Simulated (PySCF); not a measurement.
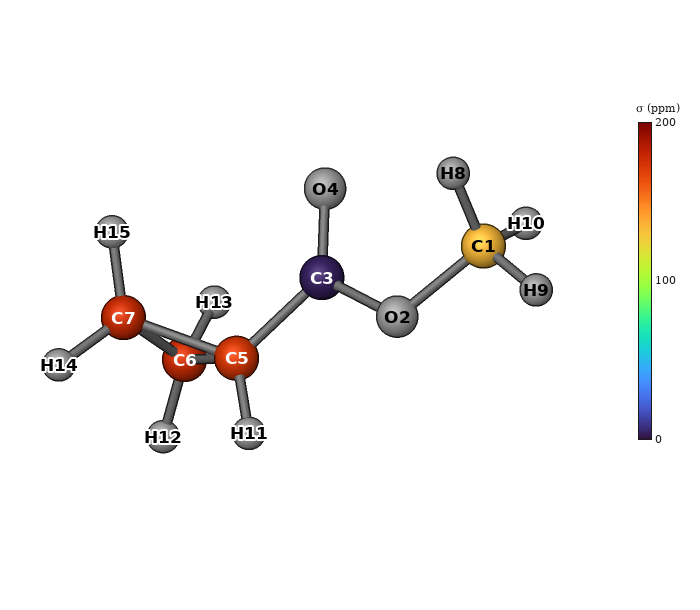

Atoms are coloured by their isotropic NMR shieldings (C only, the others grey). The geometry was computed by an optimisation with GFN2-xTB. No frequency run is at hand to confirm it as a minimum. Properties computed with GIAO PBE0/pcSseg-1 NMR shielding, non-relativistic, gas phase (PySCF 2.14.0).

List the isotropic NMR shieldings of the C atoms.

```csv
atom,σ (ppm)
C1,132.8
C3,4.1
C5,171.4
C6,175.9
C7,175.8
```

Cost: the PBE0/pcSseg-1 NMR shielding run behind this (15 atoms in its input) took 35 s of wall time on one thread of Arm Neoverse N1, with a peak memory of 0.73 GiB. The host was shared with other jobs.
